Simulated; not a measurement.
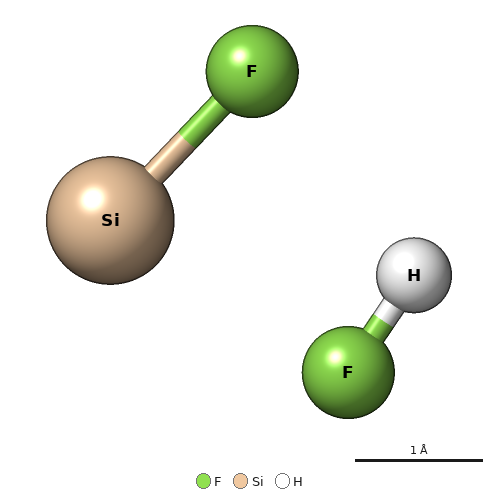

The picture shows a molecular structure as a ball-and-stick model.

State: neutral, doublet. The computed structure is the end point of a PBE0-D4/def2-TZVP optimisation. No frequency run is at hand to confirm it as a minimum.

### Which formula does it have?

F2HSi, 4 atoms: 2 fluorine, 1 hydrogen and 1 silicon. Judged by distances it falls into 2 fragments: SiF, HF.

### Count the bonded pairs by element.

1 F–Si, 1 F–H. Sticks follow a distance rule.

### How many sets of symmetry-equivalent atoms are there?

4: 1 F, 1 Si, 1 F, 1 H.

### Give the symmetry (Schoenflies symbol).

Cs.

Run time: the PBE0-D4/def2-TZVP run behind this (4 atoms in its input) took 20 s on 2 threads of Arm Neoverse V1. The host was shared, so the time is rough. The program was a development build.
